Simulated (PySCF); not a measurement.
TiBNH$_{6}$O$_{3}$: geometry relaxation

System: TiBNH$_{6}$O$_{3}$.
Method: PBE0-D3(BJ)/def2-SVP geometry optimisation, gas phase (PySCF 2.14.0).

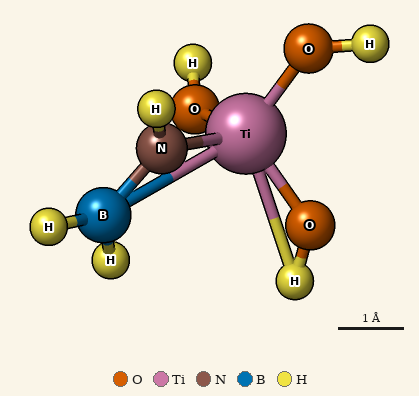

*The input geometry (ball-and-stick view, seen at a tilt). Sticks mark near contacts.*

### Key numbers

```tsv
quantity	value
outcome	converged
total energy	−1157.688866 hartree
dipole moment	2.40 D
point group	C1
hardware	1 CPU thread, shared host
wall time	5.7 min
peak memory	0.64 GiB
```

### The input
```
{"job": {"xc": "PBE0", "basis": "def2-SVP", "d3": "d3bj", "grid": 2, "kind": "geom"}, "charge": 0, "multiplicity": 1}
O     -0.403705     0.189600    -1.924973
Ti    -0.716150    -0.005352    -0.236169
O     -1.178237     1.469783     0.556725
O     -1.947857    -1.185428     0.040957
N      0.824330    -0.716701     0.607075
B      1.981889     0.036481     0.605136
H     -0.737678    -0.143769    -2.761594
H     -0.738398     2.323987     0.505694
H     -2.839786    -1.075807     0.381050
H      0.854423    -1.637555     1.047910
H      2.978223    -0.359572     1.096868
H      1.922946     1.104331     0.081323
```

The first line tells a small driver script what to run in PySCF; the rest is the geometry in Å.

Launched with:
```bash
OMP_NUM_THREADS=1 python <driver script> task.json out
```

### Output
```
step   0  E = -1157.68123759  max force = 0.035570
step   1  E = -1157.68381955  max force = 0.028546
step   2  E = -1157.68824711  max force = 0.002986
step   3  E = -1157.68834064  max force = 0.001172
step   4  E = -1157.68844284  max force = 0.002061
step   5  E = -1157.68853844  max force = 0.002979
step   6  E = -1157.68862455  max force = 0.002509
step   7  E = -1157.68868717  max force = 0.001196
step   8  E = -1157.68874042  max force = 0.001170
step   9  E = -1157.68877471  max force = 0.001527
step  10  E = -1157.68879946  max force = 0.001179
step  11  E = -1157.68881420  max force = 0.000793
step  12  E = -1157.68882608  max force = 0.001084
step  13  E = -1157.68883646  max force = 0.001168
step  14  E = -1157.68884534  max force = 0.001197
step  15  E = -1157.68885200  max force = 0.000654
step  16  E = -1157.68885697  max force = 0.000692
step  17  E = -1157.68886083  max force = 0.000587
step  18  E = -1157.68886378  max force = 0.000523
step  19  E = -1157.68886622  max force = 0.000331
optimisation converged
```

### Trajectory as extended XYZ (Å, eV, eV/Å), 9 of the 20 frames kept, from step=0 to step=19
```
12
Properties=species:S:1:pos:R:3:forces:R:3 step=0 energy=-31502.11104
O    -0.4037    0.1896   -1.9250    0.2455   0.3008  -1.8291
Ti   -0.7161   -0.0053   -0.2362    0.6891  -0.5506   0.6351
O    -1.1782    1.4698    0.5567   -0.2955   1.5370   0.5672
O    -1.9479   -1.1854    0.0410   -1.2626  -0.9552   0.1032
N     0.8243   -0.7167    0.6071    0.3448  -0.9878   0.4991
B     1.9819    0.0365    0.6051   -0.3352   0.0136  -0.1038
H    -0.7377   -0.1438   -2.7616    0.0458   0.0223   0.0212
H    -0.7384    2.3240    0.5057   -0.1147   0.0774   0.0660
H    -2.8398   -1.0758    0.3810   -0.0727  -0.1077   0.0812
H     0.8544   -1.6376    1.0479   -0.0950   0.1591  -0.0828
H     2.9782   -0.3596    1.0969    0.7570  -0.1914   0.3322
H     1.9229    1.1043    0.0813    0.0934   0.6824  -0.2895
12
Properties=species:S:1:pos:R:3:forces:R:3 step=2 energy=-31502.30178
O    -0.3764    0.2252   -1.9606    0.0041  -0.0224   0.1135
Ti   -0.6899   -0.0165   -0.2167   -0.0992   0.0978  -0.1016
O    -1.1627    1.5178    0.5546    0.0351  -0.0488   0.0089
O    -1.9902   -1.1972    0.0057   -0.0360   0.0253  -0.0681
N     0.8593   -0.7781    0.6256    0.1536  -0.0736   0.0535
B     1.9969    0.0279    0.6051   -0.0371  -0.0056  -0.0151
H    -0.8127   -0.1687   -2.7214    0.0020   0.0034  -0.0019
H    -0.7943    2.4050    0.5304   -0.0088   0.0059  -0.0238
H    -2.8823   -1.1201    0.3573    0.0114  -0.0099   0.0356
H     0.8941   -1.6974    1.0584   -0.0014   0.0088   0.0038
H     3.0543   -0.3206    1.0880   -0.0098   0.0142   0.0009
H     1.9043    1.1229    0.0739   -0.0139   0.0049  -0.0056
12
Properties=species:S:1:pos:R:3:forces:R:3 step=5 energy=-31502.30971
O    -0.3496    0.2251   -1.9325    0.0141   0.0031  -0.1002
Ti   -0.6850   -0.0322   -0.2042    0.1473  -0.0664   0.0991
O    -1.1395    1.4981    0.5785   -0.0224   0.0366   0.0600
O    -2.0151   -1.1875   -0.0221   -0.0154   0.0058  -0.0241
N     0.8743   -0.8183    0.6343   -0.1532   0.0179  -0.0417
B     1.9670    0.0417    0.5891   -0.0211  -0.0227  -0.0074
H    -0.7754   -0.1505   -2.7084   -0.0042   0.0056   0.0035
H    -0.7742    2.3857    0.5261   -0.0083  -0.0025  -0.0180
H    -2.8905   -1.1119    0.3693    0.0115  -0.0057   0.0203
H     0.9403   -1.7337    1.0694    0.0274   0.0031   0.0050
H     3.0520   -0.2420    1.0503    0.0111   0.0252   0.0030
H     1.7961    1.1256    0.0504    0.0132  -0.0001   0.0007
12
Properties=species:S:1:pos:R:3:forces:R:3 step=7 energy=-31502.31376
O    -0.3216    0.2322   -1.9230    0.0088   0.0075  -0.0260
Ti   -0.6671   -0.0409   -0.1960    0.0615   0.0240  -0.0249
O    -1.1224    1.4799    0.6128   -0.0328  -0.0122   0.0298
O    -2.0159   -1.1798   -0.0440    0.0132  -0.0036  -0.0013
N     0.8750   -0.8536    0.6369   -0.0410   0.0100   0.0168
B     1.9306    0.0492    0.5735    0.0016  -0.0338  -0.0093
H    -0.7500   -0.1260   -2.7056   -0.0229  -0.0009   0.0106
H    -0.7736    2.3718    0.5300   -0.0024   0.0006  -0.0092
H    -2.8676   -1.1176    0.3986    0.0035   0.0036   0.0073
H     0.9745   -1.7644    1.0740    0.0135   0.0007  -0.0008
H     3.0381   -0.1705    1.0149   -0.0041   0.0047   0.0089
H     1.7005    1.1199    0.0283    0.0012  -0.0008  -0.0019
12
Properties=species:S:1:pos:R:3:forces:R:3 step=10 energy=-31502.31681
O    -0.3071    0.2633   -1.9335    0.0228   0.0008   0.0147
Ti   -0.6370   -0.0338   -0.2037   -0.0501   0.0229   0.0053
O    -1.1306    1.4566    0.6457    0.0221  -0.0115  -0.0131
O    -1.9844   -1.1756   -0.0715   -0.0027  -0.0222  -0.0159
N     0.8790   -0.8796    0.6390    0.0606   0.0050   0.0188
B     1.9146    0.0423    0.5666    0.0048  -0.0115  -0.0175
H    -0.7804   -0.0817   -2.6964   -0.0165   0.0055   0.0044
H    -0.8221    2.3614    0.5432   -0.0103   0.0022   0.0031
H    -2.8089   -1.1299    0.4219   -0.0013   0.0075  -0.0010
H     0.9960   -1.7881    1.0756   -0.0197  -0.0036  -0.0035
H     3.0318   -0.1382    0.9993   -0.0040   0.0016   0.0067
H     1.6495    1.1035    0.0141   -0.0057   0.0033  -0.0021
12
Properties=species:S:1:pos:R:3:forces:R:3 step=12 energy=-31502.31754
O    -0.3029    0.2819   -1.9307    0.0214  -0.0078  -0.0183
Ti   -0.6277   -0.0343   -0.2038   -0.0078  -0.0234   0.0557
O    -1.1332    1.4427    0.6596    0.0200   0.0106   0.0010
O    -1.9752   -1.1797   -0.0910    0.0009  -0.0141  -0.0070
N     0.8888   -0.8882    0.6391   -0.0290   0.0064  -0.0175
B     1.9181    0.0384    0.5640    0.0028   0.0147  -0.0213
H    -0.8060   -0.0488   -2.6814   -0.0044   0.0119  -0.0002
H    -0.8480    2.3549    0.5547   -0.0104  -0.0002   0.0040
H    -2.7933   -1.1349    0.4134   -0.0025   0.0035  -0.0059
H     1.0030   -1.7988    1.0720   -0.0001  -0.0001   0.0010
H     3.0386   -0.1308    0.9918    0.0015   0.0024   0.0044
H     1.6383    1.0978    0.0125    0.0075  -0.0040   0.0042
12
Properties=species:S:1:pos:R:3:forces:R:3 step=14 energy=-31502.31806
O    -0.2951    0.3006   -1.9214    0.0022  -0.0137  -0.0085
Ti   -0.6234   -0.0387   -0.1985    0.0158  -0.0135   0.0120
O    -1.1317    1.4274    0.6798   -0.0002   0.0032   0.0144
O    -1.9718   -1.1881   -0.1130    0.0085   0.0080   0.0126
N     0.8966   -0.8947    0.6349   -0.0615  -0.0027  -0.0179
B     1.9237    0.0341    0.5582    0.0110   0.0156  -0.0099
H    -0.8277   -0.0015   -2.6641    0.0045   0.0123  -0.0041
H    -0.8729    2.3476    0.5789   -0.0034  -0.0004  -0.0002
H    -2.7907   -1.1410    0.3900   -0.0036  -0.0034  -0.0092
H     1.0083   -1.8080    1.0624    0.0213   0.0035   0.0045
H     3.0469   -0.1328    0.9799    0.0001  -0.0036   0.0026
H     1.6383    1.0953    0.0132    0.0053  -0.0053   0.0037
12
Properties=species:S:1:pos:R:3:forces:R:3 step=17 energy=-31502.31848
O    -0.2874    0.3198   -1.9120   -0.0135  -0.0020   0.0153
Ti   -0.6230   -0.0407   -0.1938   -0.0009   0.0089  -0.0302
O    -1.1310    1.4130    0.7054   -0.0049  -0.0065   0.0033
O    -1.9727   -1.1898   -0.1276    0.0016   0.0099   0.0089
N     0.8965   -0.9008    0.6274    0.0230  -0.0027   0.0099
B     1.9281    0.0249    0.5508   -0.0017  -0.0084   0.0071
H    -0.8339    0.0568   -2.6594    0.0039   0.0042  -0.0024
H    -0.8925    2.3394    0.6122    0.0026   0.0005  -0.0031
H    -2.7997   -1.1447    0.3621   -0.0016  -0.0039  -0.0041
H     1.0159   -1.8149    1.0515   -0.0042  -0.0011  -0.0017
H     3.0510   -0.1538    0.9689   -0.0007  -0.0012  -0.0017
H     1.6491    1.0911    0.0150   -0.0035   0.0023  -0.0013
12
Properties=species:S:1:pos:R:3:forces:R:3 step=19 energy=-31502.31863
O    -0.2877    0.3333   -1.9084   -0.0028   0.0047  -0.0024
Ti   -0.6224   -0.0392   -0.1936    0.0026  -0.0066   0.0038
O    -1.1297    1.4086    0.7151    0.0011   0.0042   0.0013
O    -1.9745   -1.1846   -0.1323   -0.0023  -0.0012  -0.0017
N     0.8960   -0.9069    0.6244    0.0170   0.0032   0.0000
B     1.9303    0.0159    0.5508   -0.0098  -0.0033   0.0059
H    -0.8337    0.0873   -2.6618    0.0010   0.0000  -0.0002
H    -0.8931    2.3356    0.6227    0.0015  -0.0007  -0.0017
H    -2.8056   -1.1438    0.3505    0.0000  -0.0001   0.0000
H     1.0147   -1.8226    1.0454   -0.0111  -0.0026  -0.0031
H     3.0526   -0.1686    0.9680    0.0017   0.0020  -0.0025
H     1.6536    1.0852    0.0195    0.0010   0.0005   0.0005
```

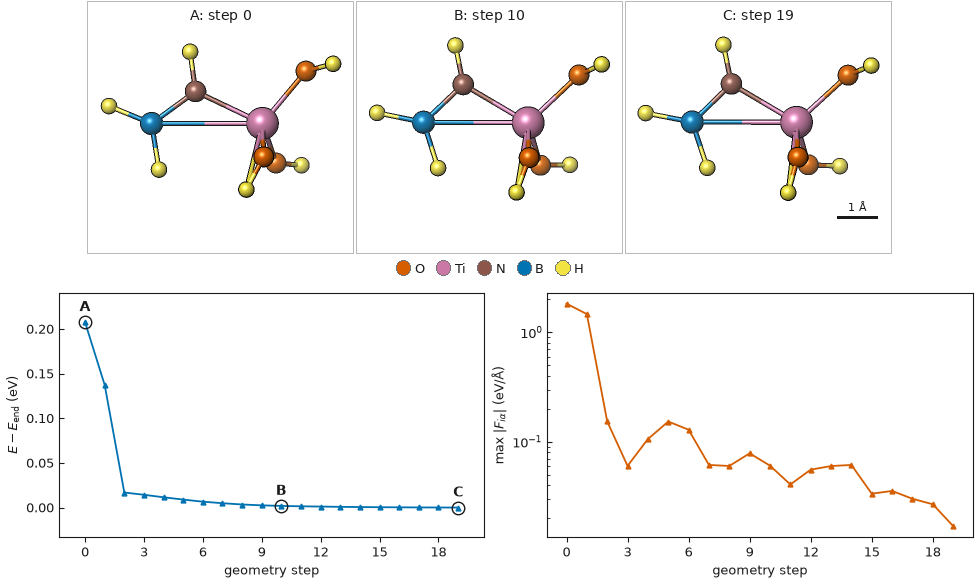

*Frames of the relaxation (ball-and-stick view, seen at a tilt) above the curves, on which the letters mark them (steps are counted from 0).*

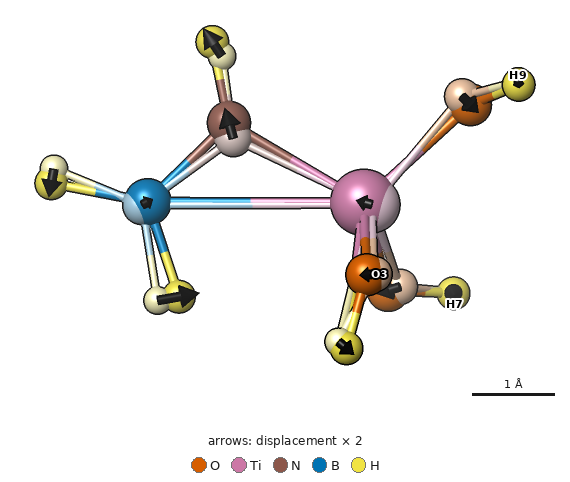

*Start (faint) and end (solid) with the displacements as black arrows, magnified 2 times (ball-and-stick view, seen at a tilt). The two geometries are laid on each other by the best rigid fit.*

After 19 geometry steps the energy has fallen by 0.208 eV. Largest force component: 1.8 eV/Å at the start, 0.017 eV/Å at the end. The largest move after the best rigid fit is that of H12, 0.27 Å. Largest moves by element: H 0.27 Å, N 0.20 Å, O 0.16 Å, Ti 0.11 Å, B 0.08 Å. Among the contacts that change: Ti2–B6 2.826 → 2.660 Å, Ti2–H8 2.445 → 2.526 Å, O1–Ti2 1.728 → 1.786 Å, Ti2–O3 1.737 → 1.783 Å. Among the angles that change: Ti2–N5–B6 118.4° → 105.4°, Ti2–O1–H7 138.5° → 126.3°, Ti2–B6–H11 157.7° → 169.2°. (Atoms are counted from 1 in the order of the input.)

Hardware used: one thread of Arm Neoverse N1. The machine was shared with other jobs.
